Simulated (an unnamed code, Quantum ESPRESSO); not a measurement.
# Lattice dynamics of LiCl (Fm-3m) in two programs

Wanted: phonon bands, density of states and zone-centre response of LiCl (Fm-3m).

Program: Quantum ESPRESSO 7.5. Level of theory: DFT LDA, scalar-relativistic, plane waves, JTH PAW pseudopotentials. Results are calculated unless marked as measured.

The database entry behind the starting cell differs from later determinations by our own check (0.1 to 0.3 % short, probably kX units), so it need not match the best structure at ambient conditions.

### 1. The structure

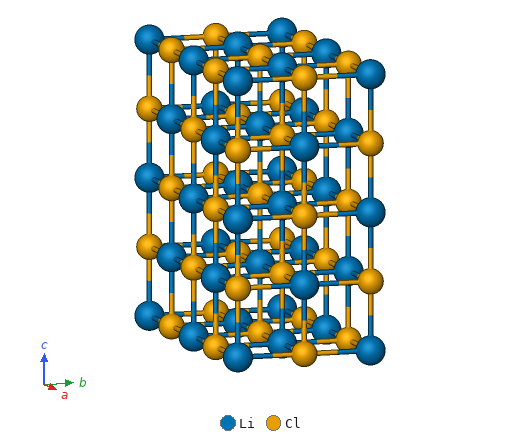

The cell as given, slightly off an axis (lithium blue, chlorine orange). 2×1×2 cells are drawn. This picture shows the conventional cell, with its axes. Some periodic images of atoms are drawn too.

Structure file:

```
Li Cl
1.0
    -2.56477    0.00000    2.56477
     0.00000    2.56477    2.56477
    -2.56477    2.56477    0.00000
Li Cl
1 1
Direct
  0.00000 0.00000 0.00000
  0.50000 0.50000 0.50000
```

### 2. A probe with smearing

A cheap run with smearing and empty bands tells whether the crystal has a gap, which decides between fixed occupations and smearing later on.

The input, probe.in:

```
&control
   calculation = 'scf'
   prefix = 'x'
   outdir = './tmp'
   pseudo_dir = './pseudo'
   tprnfor = .true.
   tstress = .true.
   verbosity = 'high'
/
&system
   ibrav = 2
   celldm(1) = 9.69342575
   nat = 2
   ntyp = 2
   ecutwfc = 50.0
   ecutrho = 250.0
   occupations = 'smearing'
   smearing = 'gaussian'
   degauss = 0.01
/
&electrons
   conv_thr = 1.0d-07
   mixing_beta = 0.7
   electron_maxstep = 100
/
ATOMIC_SPECIES
 Li      6.9400  Li.upf
 Cl     35.4500  Cl.upf
ATOMIC_POSITIONS crystal
 Li     0.000000000   0.000000000   0.000000000
 Cl     0.500000000   0.500000000   0.500000000
K_POINTS automatic
 6 6 6 0 0 0
```

On the command line:

```bash
$ OMP_NUM_THREADS=1 mpirun -n 2 pw.x -nk 2 -in probe.in > probe.out
```

What it wrote:

```text
[banners, grids, parts of the stress and lines that vanish by symmetry left out]
Program PWSCF v.7.5
     file Li.upf: wavefunction(s)  1S 2S 0S 2P 0P renormalized
     file Cl.upf: wavefunction(s)  3S 0S 3P 0P renormalized
[...]
kinetic-energy cutoff     =      50.0000  Ry
     charge density cutoff     =     250.0000  Ry
     scf convergence threshold =      1.0E-07
[...]
Exchange-correlation= SLA PW NOGX NOGC
                           (   1   4   0   0   0   0   0)
[...]
48 Sym. Ops., with inversion, found
[...]
(     0          1          0      )
                  (     0          0          1      )
[...]
(  0.0000000  1.0000000  0.0000000 )
                  (  0.0000000  0.0000000  1.0000000 )
[...]
(     1          0         -1      )
[...]
(  0.0000000 -1.0000000  0.0000000 )
[...]
(     0          1         -1      )
                  (     0          1          0      )
[...]
( -1.0000000  0.0000000  0.0000000 )
                  (  0.0000000  1.0000000  0.0000000 )
[...]
number of k points=    16  Gaussian smearing, width (Ry)=  0.0100
[...]
End of self-consistent calculation
[...]
the Fermi energy is     5.5951 ev
!    total energy              =     -91.73725962 Ry
[...]
convergence has been achieved in   5 iterations
[...]
atom    1 type  1   force =     0.00000000    0.00000000    0.00000000
     atom    2 type  2   force =     0.00000000    0.00000000    0.00000000
[...]
Total force =     0.000000     Total SCF correction =     0.000000
[...]
total   stress  (Ry/bohr**3)                   (kbar)     P=      -32.18
[...]
XML data file, charge density, pseudopotentials, collected wavefunctions

   JOB DONE.
```

Wall time 2.3 s (2 MPI ranks of Intel Xeon Platinum 8375C at 2.90GHz (Ice Lake), shared host).

Numbers from this step:

```yaml
volume_per_atom: 16.87 Å³
pressure: -3.218 GPa
gap_on_the_k_mesh: 5.981 eV
```

A gap of 6.0 eV opens on this mesh, so the crystal is taken as an insulator; the start stands at -3.2 GPa.

### 3. Relaxation

The relaxation runs at a cutoff a fifth above that of the response, since stress converges more slowly with the basis than frequencies do. Forces and stress are brought to rest with tight thresholds.

The input, relax.in:

```
&control
   calculation = 'vc-relax'
   prefix = 'x'
   outdir = './tmp'
   pseudo_dir = './pseudo'
   tprnfor = .true.
   tstress = .true.
   forc_conv_thr = 2.0d-05
   etot_conv_thr = 1.0d-07
   nstep = 40
/
&system
   ibrav = 2
   celldm(1) = 9.69342575
   nat = 2
   ntyp = 2
   ecutwfc = 60
   ecutrho = 300.0
   occupations = 'fixed'
   nbnd = 7
/
&electrons
   conv_thr = 1.0d-11
   mixing_beta = 0.7
   electron_maxstep = 100
/
&ions
/
&cell
   press_conv_thr = 0.2
/
ATOMIC_SPECIES
 Li      6.9400  Li.upf
 Cl     35.4500  Cl.upf
ATOMIC_POSITIONS crystal
 Li     0.000000000   0.000000000   0.000000000
 Cl     0.500000000   0.500000000   0.500000000
K_POINTS automatic
 6 6 6 0 0 0
```

On the command line:

```bash
$ OMP_NUM_THREADS=1 mpirun -n 2 pw.x -nk 2 -in relax.in > relax.out
```

What it wrote:

```text
[banners, grids, parts of the stress and lines that vanish by symmetry left out]
[banner, memory and clock lines left out]
Program PWSCF v.7.5

[...]
kinetic-energy cutoff     =      60.0000  Ry
     charge density cutoff     =     300.0000  Ry
     scf convergence threshold =      1.0E-11
[...]
energy convergence thresh.=      1.0E-07
     force convergence thresh. =      2.0E-05
     press convergence thresh. =      2.0E-01
     Exchange-correlation= SLA PW NOGX NOGC
                           (   1   4   0   0   0   0   0)
[...]
48 Sym. Ops., with inversion, found
[...]
number of k points=    16
[...]
End of self-consistent calculation
[...]
highest occupied, lowest unoccupied level (ev):     1.5510    7.5325
!    total energy              =     -91.73757142 Ry
[...]
convergence has been achieved in   9 iterations
[...]
atom    1 type  1   force =     0.00000000    0.00000000    0.00000000
     atom    2 type  2   force =    -0.00000000   -0.00000000    0.00000000
     Total force =     0.000000     Total SCF correction =     0.000000
[...]
total   stress  (Ry/bohr**3)                   (kbar)     P=      -31.30
[...]
number of bfgs steps    =   0
[...]
CELL_PARAMETERS (alat=  9.69342575)
[...]
ATOMIC_POSITIONS (crystal)
Li               0.0000000000        0.0000000000        0.0000000000
Cl               0.5000000000        0.5000000000        0.5000000000
[...]
New effective cutoffs (rho, wfc):  302.36   60.63
[...]
End of self-consistent calculation
[...]
highest occupied, lowest unoccupied level (ev):     1.6919    7.7661
!    total energy              =     -91.73828694 Ry
[...]
convergence has been achieved in   8 iterations
[...]
atom    1 type  1   force =     0.00000000    0.00000000    0.00000000
     atom    2 type  2   force =    -0.00000000   -0.00000000    0.00000000
     Total force =     0.000000     Total SCF correction =     0.000000
[...]
total   stress  (Ry/bohr**3)                   (kbar)     P=      -26.87
[...]
number of bfgs steps    =   1
[...]
WARNING: bfgs curvature condition failed, Theta= 0.942
[...]
CELL_PARAMETERS (alat=  9.69342575)
[...]
ATOMIC_POSITIONS (crystal)
Li               0.0000000000        0.0000000000        0.0000000000
Cl               0.5000000000        0.5000000000        0.5000000000
[...]
New effective cutoffs (rho, wfc):  307.27   61.62
[...]
End of self-consistent calculation
[...]
highest occupied, lowest unoccupied level (ev):     1.9099    8.1289
!    total energy              =     -91.73913335 Ry
[...]
convergence has been achieved in  10 iterations
[...]
atom    1 type  1   force =    -0.00000000    0.00000000   -0.00000000
     atom    2 type  2   force =    -0.00000000   -0.00000000   -0.00000000
     Total force =     0.000000     Total SCF correction =     0.000000
[...]
total   stress  (Ry/bohr**3)                   (kbar)     P=      -19.51
[...]
number of bfgs steps    =   2
[...]
CELL_PARAMETERS (alat=  9.69342575)
[...]
ATOMIC_POSITIONS (crystal)
[...]
New effective cutoffs (rho, wfc):  314.86   63.14
[...]
End of self-consistent calculation
[...]
number of bfgs steps    =   3
[...]
CELL_PARAMETERS (alat=  9.69342575)
[...]
ATOMIC_POSITIONS (crystal)
[...]
New effective cutoffs (rho, wfc):  318.78   63.93
[...]
End of self-consistent calculation
[...]
highest occupied, lowest unoccupied level (ev):     2.4326    8.9162
!    total energy              =     -91.73992610 Ry
[...]
convergence has been achieved in   9 iterations
[...]
atom    1 type  1   force =    -0.00000000   -0.00000000    0.00000000
     atom    2 type  2   force =     0.00000000    0.00000000   -0.00000000
     Total force =     0.000000     Total SCF correction =     0.000000
[...]
total   stress  (Ry/bohr**3)                   (kbar)     P=        0.66
[...]
number of bfgs steps    =   4
[...]
CELL_PARAMETERS (alat=  9.69342575)
[...]
ATOMIC_POSITIONS (crystal)
[...]
New effective cutoffs (rho, wfc):  318.43   63.85
[...]
End of self-consistent calculation
[...]
highest occupied, lowest unoccupied level (ev):     2.4164    8.8985
!    total energy              =     -91.73992685 Ry
[...]
convergence has been achieved in   8 iterations
[...]
atom    1 type  1   force =    -0.00000000   -0.00000000    0.00000000
     atom    2 type  2   force =     0.00000000    0.00000000   -0.00000000
     Total force =     0.000000     Total SCF correction =     0.000000
[...]
total   stress  (Ry/bohr**3)                   (kbar)     P=       -0.02
[...]
number of bfgs steps    =   5
[...]
small trust_radius: resetting bfgs history
[...]
CELL_PARAMETERS (alat=  9.69342575)
[...]
ATOMIC_POSITIONS (crystal)
[...]
New effective cutoffs (rho, wfc):  318.43   63.86
[...]
End of self-consistent calculation
[...]
highest occupied, lowest unoccupied level (ev):     2.4165    8.8986
!    total energy              =     -91.73992685 Ry
[...]
convergence has been achieved in   5 iterations
[...]
atom    1 type  1   force =     0.00000000    0.00000000    0.00000000
     atom    2 type  2   force =    -0.00000000   -0.00000000   -0.00000000
     Total force =     0.000000     Total SCF correction =     0.000000
[...]
total   stress  (Ry/bohr**3)                   (kbar)     P=       -0.02
[...]
bfgs converged in   7 scf cycles and   6 bfgs steps
[...]
End of BFGS Geometry Optimization
     Final enthalpy           =     -91.7399268465 Ry
     File ./tmp/x.bfgs deleted, as requested
[...]
CELL_PARAMETERS (alat=  9.69342575)
[...]
ATOMIC_POSITIONS (crystal)
Li               0.0000000000       -0.0000000000       -0.0000000000
Cl               0.5000000000        0.5000000000        0.5000000000
[...]
Final scf calculation at the relaxed structure.
[...]
kinetic-energy cutoff     =      60.0000  Ry
     charge density cutoff     =     300.0000  Ry
     scf convergence threshold =      1.0E-13
[...]
press convergence thresh. =      2.0E-01
     Exchange-correlation= SLA PW NOGX NOGC
                           (   1   4   0   0   0   0   0)
[...]
48 Sym. Ops., with inversion, found
[...]
number of k points=    16
[...]
c_bands:  1 eigenvalues not converged
     c_bands:  1 eigenvalues not converged
     c_bands:  1 eigenvalues not converged
[...]
c_bands:  1 eigenvalues not converged
[...]
End of self-consistent calculation
[...]
highest occupied, lowest unoccupied level (ev):     2.4165    8.8986
!    total energy              =     -91.73990758 Ry
[...]
convergence has been achieved in   9 iterations
[...]
atom    1 type  1   force =     0.00000000    0.00000000    0.00000000
     atom    2 type  2   force =     0.00000000   -0.00000000   -0.00000000
     Total force =     0.000000     Total SCF correction =     0.000000
[...]
total   stress  (Ry/bohr**3)                   (kbar)     P=       -0.14
[...]
XML data file, charge density, pseudopotentials, collected wavefunctions
```

The job ended after 13 s (2 MPI ranks).

Step by step:

```
step  energy less that of the first step (eV)  largest force (eV/Å)  pressure (GPa)  volume (Å³)
   1                                   0.0000                0.0000           -3.13        33.74
   2                                  -0.0097                0.0000           -2.69        33.21
   3                                  -0.0213                0.0000           -1.95        32.41
   4                                  -0.0309                0.0000           -0.67        31.25
   5                                  -0.0320                0.0000            0.07        30.67
   6                                  -0.0320                0.0000            0.00        30.72
   7                                  -0.0320                0.0000            0.00        30.72
   8                                  -0.0318                0.0000           -0.01        30.72
```

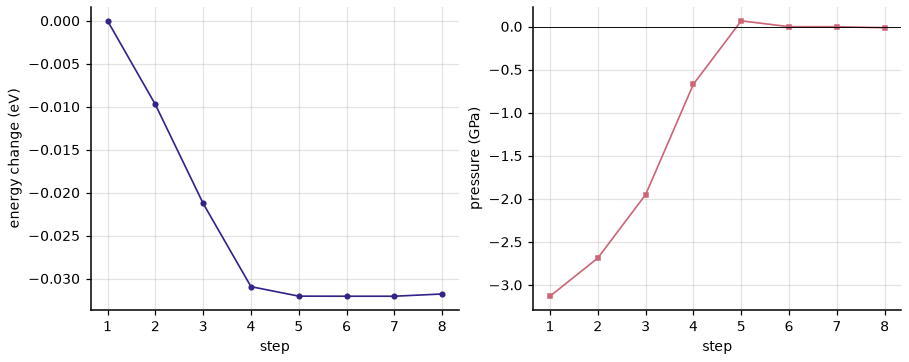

Energy and pressure along the relaxation.

```
conventional cell, symmetrised  before  after  change
                         a (Å)   5.130  4.972  -3.1 %
                         b (Å)   5.130  4.972  -3.1 %
                         c (Å)   5.130  4.972  -3.1 %
              volume (Å³/atom)   16.87  15.36  -8.9 %
```

The relaxed structure:

```
CELL_PARAMETERS angstrom
-2.48590 0.00000 2.48590
0.00000 2.48590 2.48590
-2.48590 2.48590 0.00000
ATOMIC_POSITIONS crystal
Li 0.00000 0.00000 0.00000
Cl 0.50000 0.50000 0.50000
```

The last row of the table of steps is pw.x's closing run on a basis chosen anew for the final cell, so its energy can jump.

Numbers from this step:

| Item | Value |
| --- | --- |
| volume per atom | 15.36 Å³ |
| pressure | -0.01400 GPa |
| gap on the k-mesh | 6.482 eV |

The volume changes by -8.9 % from the cell with which this run began.

### 4. Ground state

Perturbation theory inherits every error of the wavefunctions, so the threshold is set near the limit of the arithmetic. With a gap, occupations are fixed, which also allows the response to an electric field.

The input, scf.in:

```
&control
   calculation = 'scf'
   prefix = 'x'
   outdir = './tmp'
   pseudo_dir = './pseudo'
   tprnfor = .true.
   tstress = .true.
/
&system
   ibrav = 2
   celldm(1) = 9.39533523
   nat = 2
   ntyp = 2
   ecutwfc = 50.0
   ecutrho = 250.0
   occupations = 'fixed'
   nbnd = 7
/
&electrons
   conv_thr = 1.0d-12
   mixing_beta = 0.7
   electron_maxstep = 100
/
ATOMIC_SPECIES
 Li      6.9400  Li.upf
 Cl     35.4500  Cl.upf
ATOMIC_POSITIONS crystal
 Li     0.000000000   0.000000000   0.000000000
 Cl     0.500000000   0.500000000   0.500000000
K_POINTS automatic
 8 8 8 0 0 0
```

On the command line:

```bash
$ OMP_NUM_THREADS=1 mpirun -n 2 pw.x -nk 2 -in scf.in > scf.out
```

What it wrote:

```text
[banners, grids, parts of the stress and lines that vanish by symmetry left out]
[banner, memory and clock lines left out]
Program PWSCF v.7.5

[...]
kinetic-energy cutoff     =      50.0000  Ry
     charge density cutoff     =     250.0000  Ry
     scf convergence threshold =      1.0E-12
[...]
Exchange-correlation= SLA PW NOGX NOGC
                           (   1   4   0   0   0   0   0)
[...]
48 Sym. Ops., with inversion, found
[...]
number of k points=    29
[...]
End of self-consistent calculation
[...]
highest occupied, lowest unoccupied level (ev):     2.4163    8.8986
!    total energy              =     -91.73961364 Ry
[...]
convergence has been achieved in  10 iterations
[...]
atom    1 type  1   force =     0.00000000    0.00000000    0.00000000
     atom    2 type  2   force =     0.00000000    0.00000000    0.00000000
     Total force =     0.000000     Total SCF correction =     0.000000
[...]
total   stress  (Ry/bohr**3)                   (kbar)     P=       -1.61
[...]
XML data file, charge density, pseudopotentials, collected wavefunctions
```

Wall time 3.4 s (2 MPI ranks); 6.4 s of CPU time.

Read from the output:

```yaml
pressure: -0.161 GPa
```

The cell stands at -0.16 GPa, close enough for phonons.

(Part 1 of 4 ends here.)

[Host names and launcher messages were left out of these logs when they were recorded.]

[Logs are printed without paths, hosts, clocks, repeated set-up lines and the standing remarks that a program may print on its own settings, such as how far it seeks lower states.]

[Hosts, paths, dates, database ids (printed as entryN), source tags and the programs' standing remarks are cut or masked in the printed files.]
